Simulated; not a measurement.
# RPA@PBE/def2-SVPD run of CH5NSi (SMILES C[Si]N)

Aim: the electronic atomisation energy of CH5NSi at RPA@PBE/def2-SVPD, from 5 runs. 

The results are computed with an electronic-structure code.

60 further runs of the same task are left out: 60 set aside as unsound or not needed. Runs told in other sessions of the task aren't counted.

**1. The structure to begin with**

The species is CH5NSi (8 atoms), meant as a singlet with charge 0. As SMILES, `C[Si]N`. Geometry: relaxed at PBE0-D4/def2-TZVP. This is one conformer, not always the lowest.

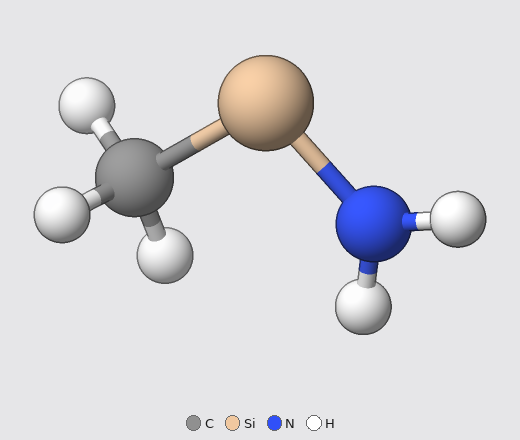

Viewed from a chosen angle; carbon grey, silicon light orange, nitrogen blue, hydrogen white.

**2. A single-point energy at RPA@PBE/def2-SVPD**

Contents of job.yaml:

```yaml
crystal:
  periodic: [false, false, false]
  atoms:
    - {symbol: C, position_ang: [-0.660000, 0.824700, -0.552100]}
    - {symbol: Si, position_ang: [0.963800, 0.653800, 0.427700]}
    - {symbol: "N", position_ang: [0.932200, -1.034400, 0.690700]}
    - {symbol: H, position_ang: [-1.026400, -0.101800, -1.004300]}
    - {symbol: H, position_ang: [-0.562500, 1.583400, -1.334100]}
    - {symbol: H, position_ang: [-1.431400, 1.195000, 0.135900]}
    - {symbol: H, position_ang: [1.651200, -1.501900, 1.220100]}
    - {symbol: H, position_ang: [0.225200, -1.675700, 0.360300]}
basis:
  gaussian:
    orbitals: def2-SVPD
hamiltonian:
  xc: pbe
correlation:
  method: rpa
  frozen_orbitals: {C: 1, H: 0, "N": 1, Si: 5}
accuracy: high
```

Run with:

```sh
dft run job.yaml --threads 1 --pin off --max-ram 3480MiB --events-out events.jsonl --progress --plain --runs-dir runs
```

The program printed:

```text
Warning: RAYON_NUM_THREADS=1 ignored (pool sized by the plan → 1); use --threads N
Functional definition: PBE
  name "PBE"
  parameter kappa = 0.804
  parameter beta = 0.06672455060314922
  exchange = pbe_x(kappa = kappa, mu = beta*pi^2/3)
  correlation = pbe_c(beta = beta)
2102 factors; integrals over basis functions are off by at most 3.9e-9 eV
mean field evaluation 1: about -10460.2968 eV, gradient 8.0e1 eV
mean field evaluation 2: about -10460.2920 eV, gradient 8.0e1 eV
mean field evaluation 4: about -10471.5316 eV, gradient 3.1e1 eV
mean field evaluation 8: about -10474.3760 eV, gradient 1.8e-1 eV
mean field evaluation 16: about -10474.3758 eV, gradient 1.5e-5 eV
mean field evaluation 32: about -10431.1441 eV, gradient 3.1e1 eV
mean field -10474.37582043 eV, -384.9262116138 hartree, gradient 5.3e-8 eV, S^2 0.000000; 2 other end points of the search recorded, 0 dependent functions left out
7 core orbitals not correlated: weight in the atoms' cores, before any rotation towards them, 1.000 or more for the frozen orbitals, at most 0.000 for the correlated occupied ones
reference -10448.46764469 eV, -383.9741037165 hartree; 9, 9 occupied and 88, 88 virtual orbitals, 2102 factors
Total energy: -10468.03811150 eV, -384.6933051066 hartree
```

It took 14 s on 1 thread of Arm Neoverse V1, shared host; peak memory 0.38 GiB.

**3. The C atom at the same level**

Contents of run.yaml:

```yaml
crystal:
  periodic: [false, false, false]
  atoms:
    - {symbol: C, position_ang: [0.000000, 0.000000, 0.000000]}
basis:
  gaussian: {orbitals: def2-SVPD}
magnetization: {spin_polarized: true, initial_magnetization: 2}
hamiltonian: {xc: {name: PBE}}
correlation: {method: rpa, frozen_orbitals: {C: 1}}
accuracy: high
```

Run the same way, it converges to -37.78135 Eh (log not shown).

**4. The H atom, same level**

Contents of molecule.yaml:

```yaml
crystal:
  periodic: [false, false, false]
  atoms:
    - {symbol: H, position_ang: [0.000000, 0.000000, 0.000000]}
basis:
  gaussian: {orbitals: def2-SVPD}
magnetization: {spin_polarized: true, initial_magnetization: 1}
hamiltonian: {xc: {name: PBE}}
correlation: {method: rpa, frozen_orbitals: {H: 0}}
accuracy: high
```

Run the same way, it converges to -0.51464 Eh (log not shown).

**5. The N atom, same level**

Contents of input.yaml:

```yaml
crystal:
  periodic: [false, false, false]
  atoms:
    - {symbol: N, position_ang: [0.000000, 0.000000, 0.000000]}
basis:
  gaussian: {orbitals: def2-SVPD}
magnetization: {spin_polarized: true, initial_magnetization: 3}
hamiltonian: {xc: {name: PBE}}
correlation: {method: rpa, frozen_orbitals: {"N": 1}}
accuracy: high
```

Run the same way, it converges to -54.48648 Eh (log not shown).

**6. The Si atom, same level**

Contents of job.yaml:

```yaml
crystal:
  periodic: [false, false, false]
  atoms:
    - {symbol: Si, position_ang: [0.000000, 0.000000, 0.000000]}
basis:
  gaussian: {orbitals: def2-SVPD}
magnetization: {spin_polarized: true, initial_magnetization: 2}
hamiltonian: {xc: pbe}
correlation: {method: rpa, frozen_orbitals: {Si: 5}}
accuracy: high
```

Run the same way, it converges to -288.86817 Eh (log not shown).

**7. What came out**

Level: RPA@PBE/def2-SVPD, 7 core orbitals frozen.

| quantity | value |
| --- | --- |
| molecule: total energy | -384.69331 Eh |
| molecule: RPA correlation energy (valence) | -719.2 mEh |
| C atom: total energy | -37.78135 Eh |
| C atom: RPA correlation energy (valence) | -137.6 mEh |
| C atom: ⟨S²⟩ of the reference determinant | 2.003 |
| H atom: total energy | -0.51464 Eh |
| H atom: RPA correlation energy | -15.4 mEh |
| H atom: ⟨S²⟩ of the reference determinant | 0.750 |
| N atom: total energy | -54.48648 Eh |
| N atom: RPA correlation energy (valence) | -150.7 mEh |
| N atom: ⟨S²⟩ of the reference determinant | 3.753 |
| Si atom: total energy | -288.86817 Eh |
| Si atom: RPA correlation energy (valence) | -118.7 mEh |
| Si atom: ⟨S²⟩ of the reference determinant | 2.004 |
| electronic atomisation energy | 26.779 eV |

In words: Taking the molecule apart into free atoms costs 26.78 eV (2584 kJ/mol), before zero-point energy and without spin-orbit coupling.
